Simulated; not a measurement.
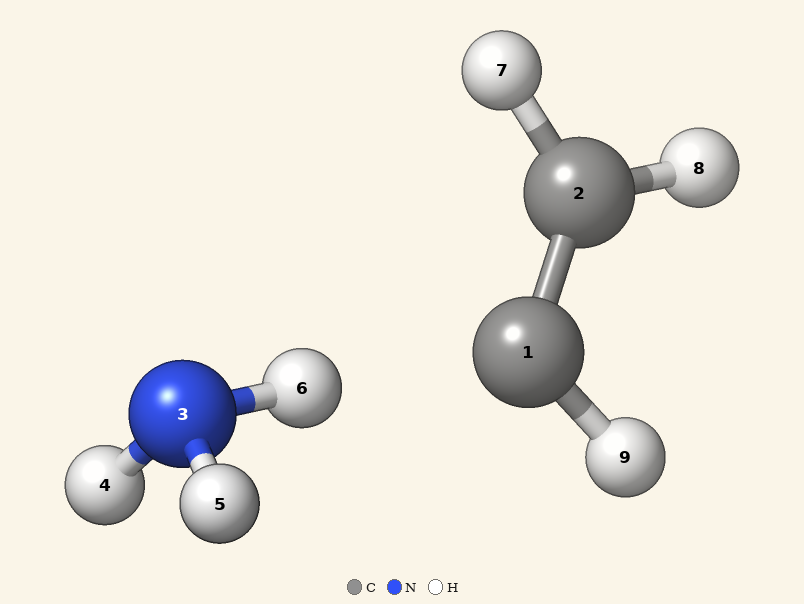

The atoms are numbered. State: charge −1, singlet. The geometry was computed by an optimisation with PBE0-D4/def2-TZVPD. No frequency run is at hand to confirm it as a minimum.

Describe the coordination of atom 2.

Answer. C2 has 3 neighbours (C1 at 1.35, H7 at 1.10, H8 at 1.11 Å); the arrangement is trigonal planar.

What is the geometry at C1?

Answer. C1 has 2 neighbours (C2 at 1.35, H9 at 1.11 Å); the arrangement is bent.

How are the neighbours of atom 3 arranged?

Answer. N3 has 3 neighbours (H4 at 1.02, H5 at 1.02, H6 at 1.06 Å); the arrangement is trigonal pyramidal.

Time and hardware: the PBE0-D4/def2-TZVPD run behind this (9 atoms in its input) took 22 s on 2 threads of Arm Neoverse V2. The host was shared with other jobs. The program was a development build.
